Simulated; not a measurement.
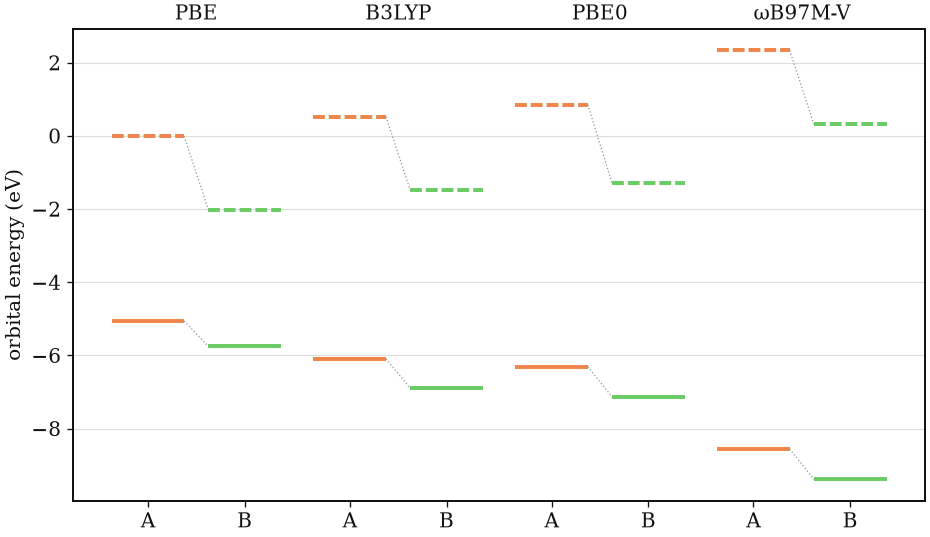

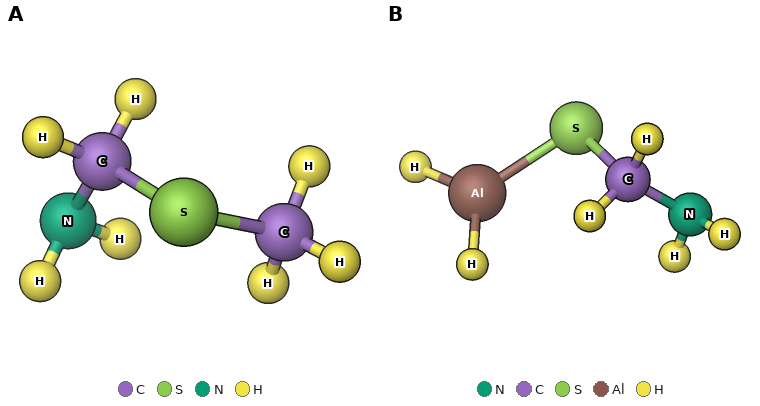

One change: A, C₂H₇NS (SMILES CSCN), becomes B, CH₆AlNS (SMILES NC[S][AlH2]). CH₃ on S is replaced by AlH₂. HOMO (solid) and LUMO (dashed) computed in def2-TZVPP at PBE0-D4/def2-TZVP geometries, both minima by their frequencies, gas phase. Empty levels above zero depend strongly on the basis.

> What does the change do to HOMO and LUMO?

PBE: the HOMO falls by 0.69 eV, the LUMO falls by 2.01 eV, and the separation goes from 5.05 to 3.73 eV. B3LYP: the HOMO falls by 0.80 eV, the LUMO falls by 2.00 eV, and the separation goes from 6.61 to 5.42 eV. PBE0: the HOMO falls by 0.82 eV, the LUMO falls by 2.15 eV, and the separation goes from 7.17 to 5.84 eV. ωB97M-V: the HOMO falls by 0.83 eV, the LUMO falls by 2.02 eV, and the separation goes from 10.90 to 9.71 eV.

> Do the functionals agree on the effect?

They agree on the direction for both levels; the HOMO shift lies between −0.83 and −0.69 eV and the LUMO shift between −2.15 and −2.00 eV, while the separations themselves differ by up to 6.0 eV between functionals.

Note: one conformer of each flexible molecule.
